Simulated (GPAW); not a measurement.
# Polarising 1T-BiSeBr monolayer with a field along the normal

The dipole of the cell at several fields, atoms fixed. What does the strongest field give, and what length does the slope stand for?

Set-up. GPAW 26.7.0, plane waves (400 eV), PAW setups, PBE, 9×9 mesh, a dipole layer in the vacuum; geometry relaxed without an applied field with GPAW. The cell's area is 15.16 Å², and e/ε0 = 180.95 V Å.

Results, with one row withheld:

```
field (V/Å)  dipole (e Å)
       −0.2       −0.0569
       −0.1       −0.0129
      −0.05        0.0091
       0.05        0.0530
        0.1        0.0750
        0.2        0.1188
        0.3             ?
```

To predict: What is the dipole at 0.3 V/Å?

Worked answer. A line through the 6 points has the slope α = 0.439 e Å per V/Å and the intercept p₀ = 0.0310 e Å (r.m.s. residual 5.0e−05). At 0.3 V/Å it gives p = 0.0310 + 0.439 × 0.3 = 0.1628 e Å; the run gives 0.1627 e Å, so the response stays linear to 0.1 % of the induced part. Dividing by ε0 and the area: α/(ε0 A) = 0.439 × 180.95 / 15.16 = 5.24 Å, against 3.47 Å between the outer nuclei. For a gapped layer this length is t(1 − 1/ε), so it fixes ε only once a thickness t is chosen.

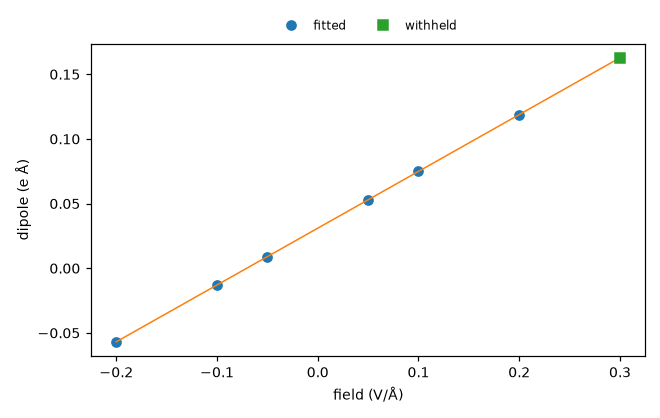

The line and the withheld run.

**Limits.** This is the electronic response alone; ions that move would add to it in polar layers. No run was spin-polarised, so magnetic states weren't tested. Spin-orbit coupling is left out, which matters for the heavier atoms here. Layers with unlike faces were relaxed with their cell in a fully periodic cell without the dipole layer, so their atoms felt a small spurious field.

Wall times in the study that this comes from, which may hold more runs than are used here (GPAW, PBE, BiSeBr, 3 atoms, k-mesh 9×9), all on 1 thread of Arm Neoverse V2, shared host:

| run | cutoff | runs | wall time |
| --- | --- | --- | --- |
| relaxation | 600 eV | 1 | 7.1 min |
| whole script | 400 eV | 8 | 23 to 68 s each |

[Logs are printed without paths, hosts, clocks, repeated set-up lines and the standing remarks that a program may print on its own settings, such as how far it seeks lower states.]
